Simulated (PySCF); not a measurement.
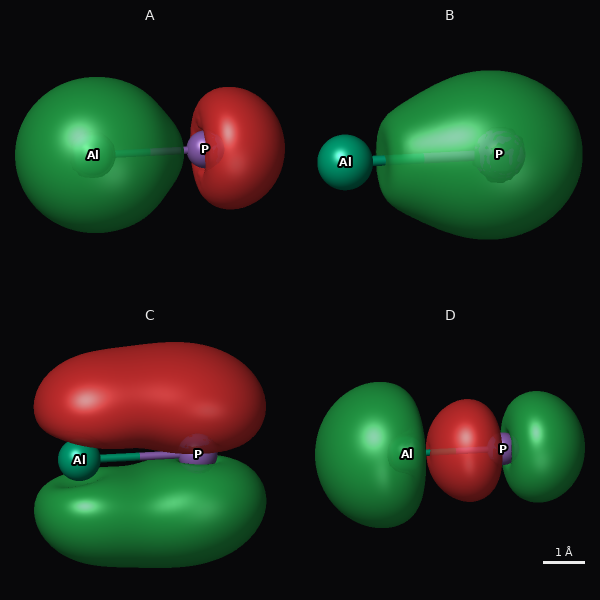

The picture shows: AlP (triplet). Four frontier β-spin orbitals, each drawn at the value that holds 80 % of its norm (green and red are the two phases), in no order; of a degenerate pair one member is drawn.

Level of theory: PBE0/def2-SVPD, non-relativistic Hamiltonian with scalar-relativistic core potentials where named, at a bond length of 2.438 Å in PySCF.

Q: Label each orbital by symmetry, say whether it is occupied, and order them by energy.

A: Orbital B: σ, occupied in this spin, −14.22 eV; mainly on P (90 %).
Orbital A: σ, occupied in this spin, −8.82 eV; shared between the atoms (Al 60 %, P 40 %).
Orbital D: σ, occupied in this spin, −5.55 eV; shared between the atoms (Al 55 %, P 45 %).
Orbital C: π, empty in this spin, −3.40 eV; bonding, with no node between the atoms.
